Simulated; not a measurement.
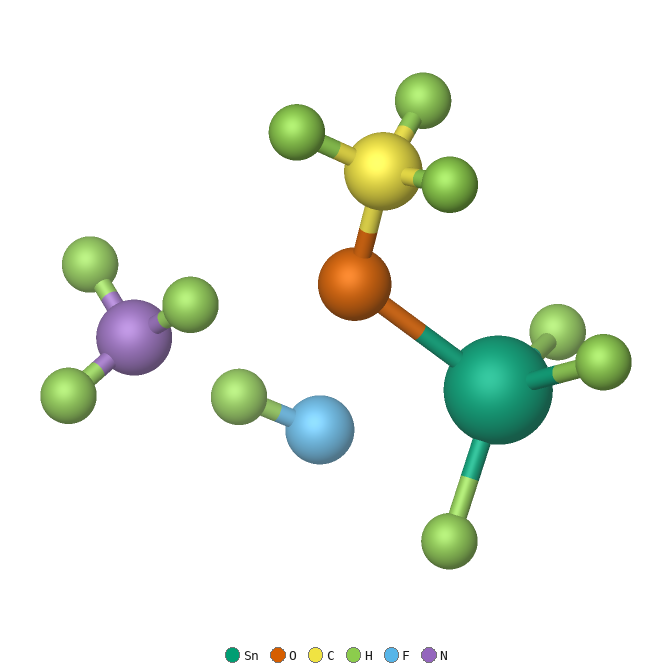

The geometry was computed by an optimisation with PBE0-D4/def2-TZVP. No frequency run is at hand to confirm it as a minimum. Method: RKS PBE-D4/def2-TZVPP, core potentials on Sn.

> Give the dispersion correction at this level.

−25.4 kJ/mol.

Time and hardware: the PBE-D4/def2-TZVPP run behind this (15 atoms in its input) took 16 s on one NVIDIA H100 GPU, with 2 threads (processor not recorded). The GPU was shared with other jobs. The program was a development build.
